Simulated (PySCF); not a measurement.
# CH₆OSi₂: core binding energies at several levels of theory

Aim: compute the core binding energies of CH₆OSi₂ (`O=C[SiH2][SiH3]`) at several levels, and see how far they spread and what each costs.

Computed with PySCF 2.14.0, with density-fitted response routines of our own, on a single molecule in the gas phase. Atoms are numbered from 0 throughout.

## 1. Starting geometry

10 atoms, charge 0, multiplicity 1; geometry from: GFN2-xTB. The atoms were then displaced at random by about 0.01 Å, so the start is not that level's minimum.

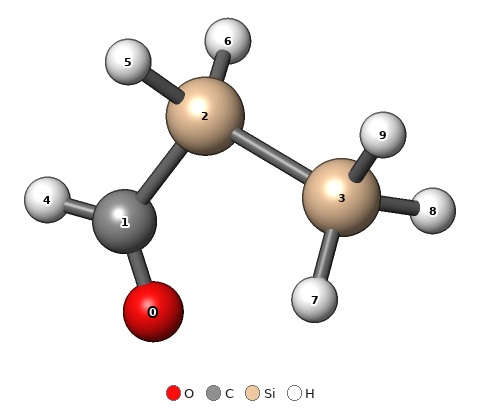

As it starts; oxygen red, carbon grey, silicon light orange, hydrogen white, atoms numbered.

## 2. Geometry optimisation at PBE0-D3(BJ)/def2-SVP

The job: settings as JSON, then the geometry in Å.

```
{"job": {"xc": "PBE0", "basis": "def2-SVP", "d3": "d3bj", "grid": 1, "shake": 0.01, "kind": "geom"}, "charge": 0, "multiplicity": 1}
O      1.492580    -1.754820    -0.240920
C      1.726400    -0.558670    -0.322450
Si     0.408280     0.813620     0.004190
Si    -1.592540    -0.217590     0.212430
H      2.764950    -0.256400    -0.596780
H      0.615590     1.771560    -1.093840
H      0.963830     1.502030     1.200680
H     -1.758000    -1.344670    -0.705610
H     -1.861250    -0.699790     1.598260
H     -2.709400     0.723800    -0.077020
```

Command:

```sh
OMP_NUM_THREADS=1 python probes_run.py task.json out
```

The driver reads the jobs from task.json and runs them one after another.

Log:

```text
step   0  E = -695.23836166  max force = 0.031004
step   1  E = -695.24336969  max force = 0.007372
step   2  E = -695.24340125  max force = 0.007100
step   3  E = -695.24379321  max force = 0.003119
step   4  E = -695.24388275  max force = 0.000853
step   5  E = -695.24401882  max force = 0.002338
step   6  E = -695.24414342  max force = 0.003407
step   7  E = -695.24423099  max force = 0.002487
step   8  E = -695.24430471  max force = 0.000600
step   9  E = -695.24434508  max force = 0.000629
step  10  E = -695.24436109  max force = 0.000626
step  11  E = -695.24437878  max force = 0.000204
step  12  E = -695.24440301  max force = 0.000504
step  13  E = -695.24444503  max force = 0.001054
step  14  E = -695.24448446  max force = 0.001292
step  15  E = -695.24449875  max force = 0.000709
step  16  E = -695.24450646  max force = 0.000072
optimisation converged
```

Run time: 49 s. Hardware: 1 thread of Arm Neoverse V1, shared host; peak memory 0.39 GiB.

Step by step:

| step | energy from step 0 (eV) | largest force component (eV/Å) |
| --- | --- | --- |
| 0 | 0.0000 | 1.5943 |
| 1 | -0.1363 | 0.3791 |
| 2 | -0.1371 | 0.3651 |
| 3 | -0.1478 | 0.1604 |
| 4 | -0.1502 | 0.0439 |
| 5 | -0.1539 | 0.1202 |
| 6 | -0.1573 | 0.1752 |
| 7 | -0.1597 | 0.1279 |
| 8 | -0.1617 | 0.0309 |
| 9 | -0.1628 | 0.0323 |
| 10 | -0.1633 | 0.0322 |
| 11 | -0.1637 | 0.0105 |
| 12 | -0.1644 | 0.0259 |
| 13 | -0.1655 | 0.0542 |
| 14 | -0.1666 | 0.0664 |
| 15 | -0.1670 | 0.0365 |
| 16 | -0.1672 | 0.0037 |

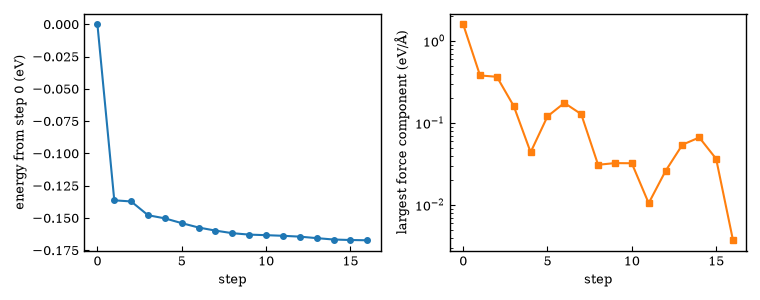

Energy and largest force along the relaxation.

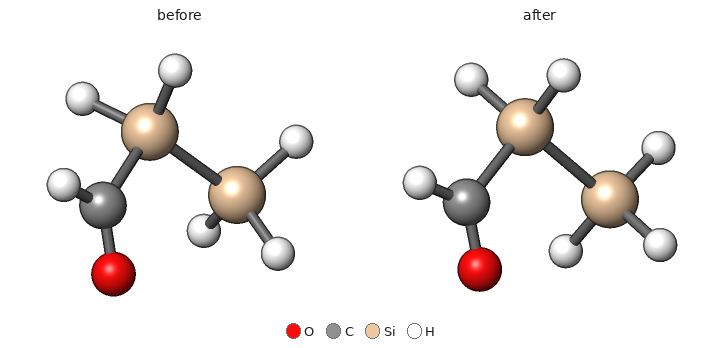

The geometry before (left) and after (right).

Distances of close pairs at the start and the end, largest changes first:

| bond | before (Å) | after (Å) | change (Å) |
| --- | --- | --- | --- |
| Si2–Si3 | 2.261 | 2.341 | +0.080 |
| Si3–H7 | 1.463 | 1.493 | +0.030 |
| Si2–H5 | 1.472 | 1.498 | +0.026 |
| O0–C1 | 1.222 | 1.206 | -0.015 |
| C1–H4 | 1.116 | 1.126 | +0.010 |
| Si2–H6 | 1.488 | 1.498 | +0.010 |
| C1–Si2 | 1.931 | 1.939 | +0.008 |
| Si3–H9 | 1.489 | 1.495 | +0.006 |

The end geometry stands in the next job.

| at the end point | value |
| --- | --- |
| rotational constants (GHz, main isotopes) | 6.338, 2.779, 2.024 |
| dipole moment (D) | 1.87 |

## 3. Core holes by ΔSCF: SCAN, X2C

The job: settings as JSON, then the geometry in Å.

```
{"job": {"kind": "xps"}, "charge": 0, "multiplicity": 1}
O      1.484914    -1.665627    -0.071546
C      1.778044    -0.498260    -0.152964
Si     0.407292     0.872259    -0.101965
Si    -1.592550    -0.309766     0.184768
H      2.858279    -0.199517    -0.261065
H      0.466223     1.650849    -1.379984
H      0.713657     1.814857     1.020837
H     -1.795945    -1.229305    -0.973270
H     -1.522999    -1.094919     1.452412
H     -2.746745     0.637939     0.261655
```

Method: delta-SCF UKS SCAN, pcX-2 on the ionised atom, pcseg-1 elsewhere, spin-free X2C.

Log:

```text
ground state, core basis on atom 0 (O), 125 functions
  cycle   1  E = -696.89067986  |g| = 7.65e-01
  cycle   2  E = -696.04350614  |g| = 2.11e+00
  cycle   3  E = -696.99738889  |g| = 1.06e-01
  cycle   4  E = -696.99941742  |g| = 5.00e-02
  cycle   5  E = -697.00006515  |g| = 1.71e-02
  cycle   6  E = -697.00014228  |g| = 5.48e-03
  cycle   7  E = -697.00014910  |g| = 1.14e-03
  cycle   8  E = -697.00014971  |g| = 1.88e-04
  E(ground) = -697.06579910 Eh
hole in O 1s of atom 0
  cycle   1  E = -676.37776145  |g| = 2.22e+00
  cycle   2  E = -675.04975297  |g| = 2.37e+00
  cycle   3  E = -676.84476853  |g| = 7.33e-01
  cycle   4  E = -676.84395631  |g| = 6.74e-01
  cycle   5  E = -677.18028074  |g| = 2.01e-01
  cycle   6  E = -677.21078646  |g| = 4.62e-02
  cycle   7  E = -677.21195598  |g| = 2.64e-02
  cycle   8  E = -677.21253734  |g| = 5.58e-03
  cycle   9  E = -677.21256245  |g| = 1.77e-03
  cycle  10  E = -677.21256707  |g| = 9.91e-04
  cycle  11  E = -677.21256673  |g| = 3.87e-04
  E(ion) = -677.27886087 Eh   <S^2> = 0.7685   hole on atom = 1.000   binding energy = 538.430 eV
ground state, core basis on atom 1 (C), 125 functions
  cycle   1  E = -696.97578861  |g| = 7.91e-02
  cycle   2  E = -696.97208541  |g| = 1.48e-01
  cycle   3  E = -696.97617601  |g| = 3.36e-02
  cycle   4  E = -696.97639402  |g| = 7.49e-03
  cycle   5  E = -696.97640814  |g| = 8.28e-04
  cycle   6  E = -696.97640638  |g| = 1.70e-04
  E(ground) = -697.04381130 Eh
hole in C 1s of atom 1
  cycle   1  E = -685.63616543  |g| = 1.49e+00
  cycle   2  E = -683.10517778  |g| = 2.31e+00
  cycle   3  E = -685.86938465  |g| = 7.18e-01
  cycle   4  E = -686.01725442  |g| = 6.62e-01
  cycle   5  E = -686.17073886  |g| = 2.53e-01
  cycle   6  E = -686.19864452  |g| = 3.44e-02
  cycle   7  E = -686.19978590  |g| = 1.51e-02
  cycle   8  E = -686.20024419  |g| = 1.05e-02
  cycle   9  E = -686.20070758  |g| = 6.13e-03
  cycle  10  E = -686.20084333  |g| = 3.73e-03
  cycle  11  E = -686.20085077  |g| = 1.68e-03
  cycle  12  E = -686.20085740  |g| = 5.59e-04
  cycle  13  E = -686.20085851  |g| = 2.82e-04
  E(ion) = -686.26609082 Eh   <S^2> = 0.8724   hole on atom = 1.000   binding energy = 293.277 eV
ground state, core basis on atom 2 (Si), 136 functions
  cycle   1  E = -697.06398889  |g| = 2.86e-01
  cycle   2  E = -697.06368951  |g| = 5.38e-02
  cycle   3  E = -697.06117802  |g| = 1.21e-01
  cycle   4  E = -697.06414113  |g| = 1.25e-02
  cycle   5  E = -697.06416369  |g| = 1.51e-03
  cycle   6  E = -697.06416414  |g| = 2.28e-04
  E(ground) = -697.08987260 Eh
hole in Si 1s of atom 2
  cycle   1  E = -628.12984747  |g| = 4.35e+00
  cycle   2  E = -627.82571219  |g| = 2.34e+00
  cycle   3  E = -628.19368624  |g| = 1.36e+00
  cycle   4  E = -628.99318029  |g| = 7.18e-01
  cycle   5  E = -629.16154932  |g| = 2.83e-01
  cycle   6  E = -629.19993136  |g| = 5.59e-02
  cycle   7  E = -629.20168293  |g| = 2.32e-02
  cycle   8  E = -629.20202068  |g| = 3.72e-03
  cycle   9  E = -629.20203033  |g| = 1.17e-03
  cycle  10  E = -629.20203093  |g| = 3.48e-04
  E(ion) = -629.23519239 Eh   <S^2> = 0.7527   hole on atom = 1.000   binding energy = 1846.420 eV
hole in Si 2p of atom 2
  cycle   1  E = -692.78753088  |g| = 1.23e+00
  cycle   2  E = -692.34468413  |g| = 1.36e+00
  cycle   3  E = -692.88018120  |g| = 7.29e-01
  cycle   4  E = -693.09907599  |g| = 2.36e-01
  cycle   5  E = -693.11821098  |g| = 8.46e-02
  cycle   6  E = -693.12263023  |g| = 1.96e-02
  cycle   7  E = -693.12285234  |g| = 5.60e-03
  cycle   8  E = -693.12287280  |g| = 1.62e-03
  cycle   9  E = -693.12287480  |g| = 4.62e-04
  E(ion) = -693.16033021 Eh   <S^2> = 0.7526   hole on atom = 1.002   binding energy = 106.928 eV
  2p3/2 = 106.732 eV   2p1/2 = 107.355 eV
ground state, core basis on atom 3 (Si), 136 functions
  cycle   1  E = -697.06250596  |g| = 2.87e-01
  cycle   2  E = -697.06258996  |g| = 3.39e-02
  cycle   3  E = -697.06251515  |g| = 3.24e-02
  cycle   4  E = -697.06263926  |g| = 2.09e-02
  cycle   5  E = -697.06272292  |g| = 2.50e-03
  cycle   6  E = -697.06272769  |g| = 2.21e-04
  E(ground) = -697.08876436 Eh
hole in Si 1s of atom 3
  cycle   1  E = -628.13535949  |g| = 4.35e+00
  cycle   2  E = -627.13876132  |g| = 2.39e+00
  cycle   3  E = -625.17693239  |g| = 1.89e+00
  cycle   4  E = -629.05638808  |g| = 4.74e-01
  cycle   5  E = -629.15574169  |g| = 2.91e-01
  cycle   6  E = -629.18862174  |g| = 1.72e-01
  cycle   7  E = -629.19962929  |g| = 5.73e-02
  cycle   8  E = -629.20130222  |g| = 7.40e-03
  cycle   9  E = -629.20133790  |g| = 1.92e-03
  cycle  10  E = -629.20134012  |g| = 6.60e-04
  cycle  11  E = -629.20134031  |g| = 2.01e-04
  E(ion) = -629.23494489 Eh   <S^2> = 0.7525   hole on atom = 1.000   binding energy = 1846.396 eV
hole in Si 2p of atom 3
  cycle   1  E = -692.79306066  |g| = 1.23e+00
  cycle   2  E = -692.30369706  |g| = 1.27e+00
  cycle   3  E = -693.00703084  |g| = 4.38e-01
  cycle   4  E = -693.09734376  |g| = 2.44e-01
  cycle   5  E = -693.10940883  |g| = 1.68e-01
  cycle   6  E = -693.12218507  |g| = 2.61e-02
  cycle   7  E = -693.12259414  |g| = 6.75e-03
  cycle   8  E = -693.12262660  |g| = 2.02e-03
  cycle   9  E = -693.12262870  |g| = 5.12e-04
  cycle  10  E = -693.12262952  |g| = 2.18e-04
  E(ion) = -693.15999759 Eh   <S^2> = 0.7524   hole on atom = 1.002   binding energy = 106.907 eV
  2p3/2 = 106.703 eV   2p1/2 = 107.326 eV
```

Run time: 24 s. Hardware: 1 thread of Arm Neoverse V1, shared host; peak memory 0.46 GiB.

The holes in one table. −ε is the ground-state orbital energy:

| hole | stands for | environment | ΔSCF (eV; 2p as the shell's mean) | −ε (eV) | ⟨S²⟩ |
| --- | --- | --- | --- | --- | --- |
| O1s on O0 | O0 | carbonyl oxygen | 538.43 | 517.2 | 0.768 |
| C1s on C1 | C1 | carbonyl carbon | 293.28 (doubtful) | 276.2 | 0.872 |
| Si1s on Si2 | Si2 | silicon bonded to C, Si, 2 H | 1846.42 | 1793.6 | 0.753 |
| Si2p on Si2 | Si2 | silicon bonded to C, Si, 2 H | 106.94 | 96.5 | 0.753 |
| Si1s on Si3 | Si3 | silicon bonded to Si, 3 H | 1846.40 | 1793.4 | 0.753 |
| Si2p on Si3 | Si3 | silicon bonded to Si, 3 H | 106.91 | 96.3 | 0.752 |

Doubtful: the ion did not converge, its hole moved, or its ⟨S²⟩ is well above 0.75.

With the spin-orbit splitting: Si2 2p3/2 106.73, 2p1/2 107.35 eV; Si3 2p3/2 106.70, 2p1/2 107.33 eV. The table gives each 2p level as the mean over the whole 2p shell (two parts 2p3/2, one part 2p1/2), which differs a little from the single hole in the log.

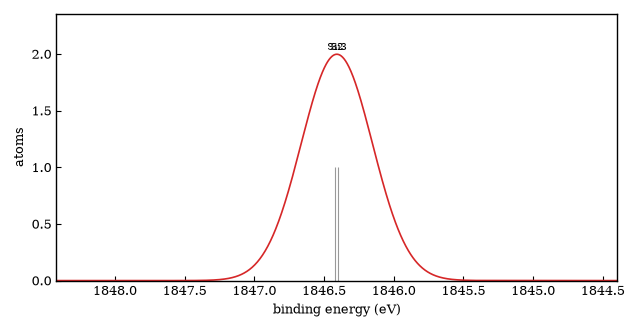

The Si1s photoelectron lines, weighted by the number of atoms. Lines are broadened to a width of 0.60 eV (Gaussian).

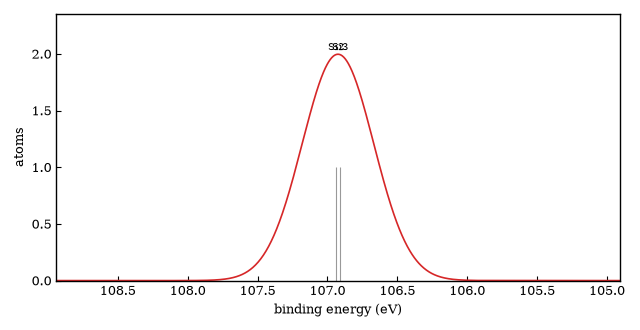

The Si2p photoelectron lines, weighted by the number of atoms. Lines are broadened to a width of 0.60 eV (Gaussian).

## 4. X-ray photoelectron lines: B3LYP, X2C

Settings changed since step 3:

```diff
@@ -1,2 +1,2 @@
-{"job": {"kind": "xps"}, "charge": 0, "multiplicity": 1}
+{"job": {"kind": "xps", "xc": "B3LYP"}, "charge": 0, "multiplicity": 1}
 O      1.484914    -1.665627    -0.071546
```

Level: delta-SCF UKS B3LYP, pcX-2 on the ionised atom, pcseg-1 elsewhere, spin-free X2C.

Log:

```text
ground state, core basis on atom 0 (O), 125 functions
  cycle   1  E = -696.98468103  |g| = 7.93e-01
  cycle   2  E = -696.35333464  |g| = 1.92e+00
  cycle   3  E = -697.10442227  |g| = 5.68e-02
  cycle   4  E = -697.10506882  |g| = 3.47e-02
  cycle   5  E = -697.10537487  |g| = 9.75e-03
  cycle   6  E = -697.10539690  |g| = 2.31e-03
  cycle   7  E = -697.10539946  |g| = 6.47e-04
  cycle   8  E = -697.10539867  |g| = 9.27e-05
  E(ground) = -697.10543930 Eh
hole in O 1s of atom 0
  cycle   1  E = -676.49482273  |g| = 2.23e+00
  cycle   2  E = -675.23028223  |g| = 2.37e+00
  cycle   3  E = -677.01495200  |g| = 6.81e-01
  cycle   4  E = -677.26976448  |g| = 3.40e-01
  cycle   5  E = -677.31780661  |g| = 1.08e-01
  cycle   6  E = -677.32329778  |g| = 1.99e-02
  cycle   7  E = -677.32361165  |g| = 4.00e-03
  cycle   8  E = -677.32362555  |g| = 8.38e-04
  cycle   9  E = -677.32362689  |g| = 2.83e-04
  E(ion) = -677.32388912 Eh   <S^2> = 0.7598   hole on atom = 1.000   binding energy = 538.283 eV
ground state, core basis on atom 1 (C), 125 functions
  cycle   1  E = -697.08154107  |g| = 6.56e-02
  cycle   2  E = -697.07946289  |g| = 1.16e-01
  cycle   3  E = -697.08199109  |g| = 1.69e-02
  cycle   4  E = -697.08204227  |g| = 3.57e-03
  cycle   5  E = -697.08204548  |g| = 2.00e-04
  E(ground) = -697.08202986 Eh
hole in C 1s of atom 1
  cycle   1  E = -685.74620179  |g| = 1.50e+00
  cycle   2  E = -683.40369330  |g| = 2.25e+00
  cycle   3  E = -686.02783272  |g| = 6.60e-01
  cycle   4  E = -686.18933650  |g| = 5.34e-01
  cycle   5  E = -686.28593467  |g| = 1.84e-01
  cycle   6  E = -686.29941488  |g| = 2.10e-02
  cycle   7  E = -686.29974593  |g| = 6.75e-03
  cycle   8  E = -686.29983367  |g| = 3.60e-03
  cycle   9  E = -686.29989090  |g| = 2.09e-03
  cycle  10  E = -686.29991654  |g| = 9.27e-04
  cycle  11  E = -686.29991766  |g| = 1.72e-04
  E(ion) = -686.30005099 Eh   <S^2> = 0.7864   hole on atom = 1.000   binding energy = 293.393 eV
ground state, core basis on atom 2 (Si), 136 functions
  cycle   1  E = -697.14230062  |g| = 1.62e-01
  cycle   2  E = -697.14234728  |g| = 3.41e-02
  cycle   3  E = -697.14229646  |g| = 3.13e-02
  cycle   4  E = -697.14242725  |g| = 1.58e-02
  cycle   5  E = -697.14247291  |g| = 1.45e-03
  cycle   6  E = -697.14247397  |g| = 1.72e-04
  E(ground) = -697.14237285 Eh
hole in Si 1s of atom 2
  cycle   1  E = -628.24618512  |g| = 4.39e+00
  cycle   2  E = -628.32998763  |g| = 2.15e+00
  cycle   3  E = -628.81171048  |g| = 1.03e+00
  cycle   4  E = -629.16785272  |g| = 6.57e-01
  cycle   5  E = -629.32236671  |g| = 1.77e-01
  cycle   6  E = -629.33762131  |g| = 3.11e-02
  cycle   7  E = -629.33811977  |g| = 1.19e-02
  cycle   8  E = -629.33820431  |g| = 1.16e-03
  cycle   9  E = -629.33820474  |g| = 3.64e-04
  E(ion) = -629.33809245 Eh   <S^2> = 0.7520   hole on atom = 1.000   binding energy = 1845.048 eV
hole in Si 2p of atom 2
  cycle   1  E = -692.87327490  |g| = 1.23e+00
  cycle   2  E = -692.70873186  |g| = 1.16e+00
  cycle   3  E = -693.10176641  |g| = 5.09e-01
  cycle   4  E = -693.20042181  |g| = 1.78e-01
  cycle   5  E = -693.21151569  |g| = 4.86e-02
  cycle   6  E = -693.21289150  |g| = 1.11e-02
  cycle   7  E = -693.21296055  |g| = 1.48e-03
  cycle   8  E = -693.21296268  |g| = 4.88e-04
  E(ion) = -693.21285227 Eh   <S^2> = 0.7533   hole on atom = 1.002   binding energy = 106.928 eV
  2p3/2 = 106.712 eV   2p1/2 = 107.330 eV
ground state, core basis on atom 3 (Si), 136 functions
  cycle   1  E = -697.14126238  |g| = 1.63e-01
  cycle   2  E = -697.14135009  |g| = 3.19e-02
  cycle   3  E = -697.14135313  |g| = 2.32e-02
  cycle   4  E = -697.14140792  |g| = 1.42e-02
  cycle   5  E = -697.14144725  |g| = 1.05e-03
  cycle   6  E = -697.14144876  |g| = 1.06e-04
  E(ground) = -697.14150896 Eh
hole in Si 1s of atom 3
  cycle   1  E = -628.25296681  |g| = 4.39e+00
  cycle   2  E = -628.60552458  |g| = 1.99e+00
  cycle   3  E = -629.18024045  |g| = 5.28e-01
  cycle   4  E = -629.31674296  |g| = 1.86e-01
  cycle   5  E = -629.33386648  |g| = 1.06e-01
  cycle   6  E = -629.33822121  |g| = 1.80e-02
  cycle   7  E = -629.33833081  |g| = 6.53e-03
  cycle   8  E = -629.33835473  |g| = 6.31e-04
  cycle   9  E = -629.33835489  |g| = 2.14e-04
  E(ion) = -629.33834500 Eh   <S^2> = 0.7519   hole on atom = 1.000   binding energy = 1845.018 eV
hole in Si 2p of atom 3
  cycle   1  E = -692.88043305  |g| = 1.22e+00
  cycle   2  E = -692.89758818  |g| = 9.66e-01
  cycle   3  E = -693.20336652  |g| = 1.28e-01
  cycle   4  E = -693.21238408  |g| = 7.18e-02
  cycle   5  E = -693.21409639  |g| = 5.02e-02
  cycle   6  E = -693.21506872  |g| = 7.20e-03
  cycle   7  E = -693.21509676  |g| = 1.08e-03
  cycle   8  E = -693.21509695  |g| = 3.68e-04
  E(ion) = -693.21505368 Eh   <S^2> = 0.7528   hole on atom = 1.002   binding energy = 106.844 eV
  2p3/2 = 106.630 eV   2p1/2 = 107.248 eV
```

Wall time 27 s (1 thread of Arm Neoverse V1, shared host); peak memory 0.53 GiB.

Binding energies by hole, beside the orbital energy of the ground state; the difference holds orbital relaxation and, for a density functional, its self-interaction error:

| hole | stands for | environment | ΔSCF (eV; 2p as the shell's mean) | −ε (eV) | ⟨S²⟩ |
| --- | --- | --- | --- | --- | --- |
| O1s on O0 | O0 | carbonyl oxygen | 538.28 | 521.4 | 0.760 |
| C1s on C1 | C1 | carbonyl carbon | 293.39 | 279.6 | 0.786 |
| Si1s on Si2 | Si2 | silicon bonded to C, Si, 2 H | 1845.05 | 1803.1 | 0.752 |
| Si2p on Si2 | Si2 | silicon bonded to C, Si, 2 H | 106.92 | 99.1 | 0.753 |
| Si1s on Si3 | Si3 | silicon bonded to Si, 3 H | 1845.02 | 1802.9 | 0.752 |
| Si2p on Si3 | Si3 | silicon bonded to Si, 3 H | 106.84 | 98.8 | 0.753 |

With the spin-orbit splitting: Si2 2p3/2 106.71, 2p1/2 107.33 eV; Si3 2p3/2 106.63, 2p1/2 107.25 eV. The table gives each 2p level as the mean over the whole 2p shell (two parts 2p3/2, one part 2p1/2), which differs a little from the single hole in the log.

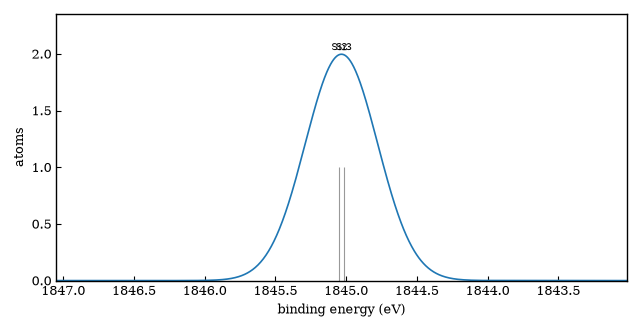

The Si1s photoelectron lines, weighted by the number of atoms. Lines are broadened to a width of 0.60 eV (Gaussian).

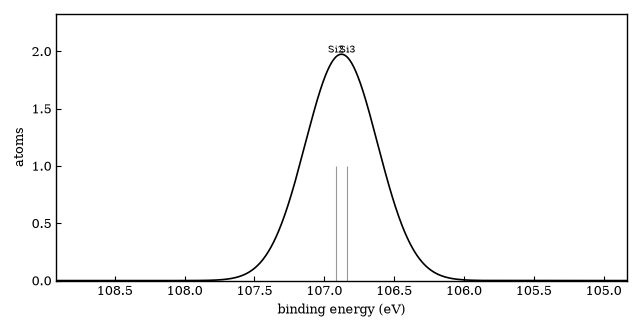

The Si2p photoelectron lines, weighted by the number of atoms. Lines are broadened to a width of 0.60 eV (Gaussian).

[end of part 1 of 4]
